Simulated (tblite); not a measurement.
**Geometry relaxation of C₅H₉FGeO (part 4 of 4)**

C₅H₉FGeO, SMILES [F][GeH2][O]C1=CCCC1; GFN2-xTB geometry optimisation, gas phase (tblite 0.8.0). It belongs to a series of runs on one base structure; here: C replaced by Ge.

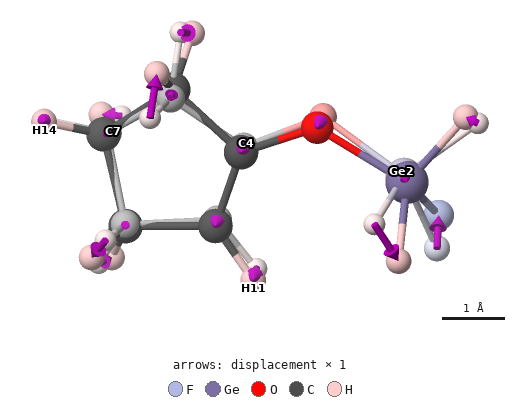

**Figure 1.** Start (faint) and end (solid) with the displacements as pink arrows, at true length (ball-and-stick view, seen at a tilt). The two geometries are laid on each other by the best rigid fit. Over 101 geometry steps the energy falls by 59.7 kJ/mol. Largest force component: 1 eV/Å at the start, 0.007 eV/Å at the end. The atom that moves furthest after the best rigid fit is H9 (0.81 Å). Largest moves by element: H 0.81 Å, F 0.62 Å, O 0.60 Å, C 0.33 Å, Ge 0.15 Å. Distances before and after: Ge2–H10 1.550 → 1.487 Å, Ge2–O3 1.773 → 1.728 Å, Ge2–H9 1.540 → 1.501 Å, O3–C4 1.391 → 1.362 Å. Among the angles that change: H9–Ge2–H10 106.9° → 122.2°, O3–Ge2–H10 113.0° → 102.3°, Ge2–O3–C4 121.7° → 131.1°. (Atoms are counted from 1 in the order of the input.)

This output came from the following input.

## Input
```
{"job": {"kind": "relax", "xc": "GFN2-xTB", "basis": "xTB"}, "charge": 0, "multiplicity": 1}
F      3.180700    -0.924200    -1.569700
Ge     2.981500    -0.049400    -0.061300
O      1.512900     0.940800    -0.141000
C      0.247000     0.385100     0.016300
C     -0.264500    -0.720800    -0.504700
C     -1.677900    -0.918500    -0.018900
C     -2.042100     0.564200     0.163700
C     -0.781100     0.997900     0.925900
H      2.871600    -1.101100     1.058600
H      4.257700     0.782900     0.224800
H      0.248100    -1.377300    -1.204600
H     -2.304900    -1.404500    -0.770300
H     -1.692400    -1.402500     0.989800
H     -2.949100     0.653500     0.756700
H     -2.115900     1.062300    -0.838900
H     -0.813100     0.449100     1.903100
H     -0.665600     2.074700     1.008900
```

The first line tells a small driver script what to run in tblite; the rest is the geometry in Å.

Launch command:
```bash
OMP_NUM_THREADS=1 python <driver script> task.json out
```

## Summary

```json
{"quantity": "outcome", "value": "converged"}
{"quantity": "total energy", "value": "−709.6803 eV"}
{"quantity": "hardware", "value": "1 CPU thread, shared host"}
{"quantity": "wall time", "value": "1.2 s"}
{"quantity": "peak memory", "value": "0.18 GiB"}
```

Hardware used: one thread of Arm Neoverse N1. The machine was shared with other jobs.
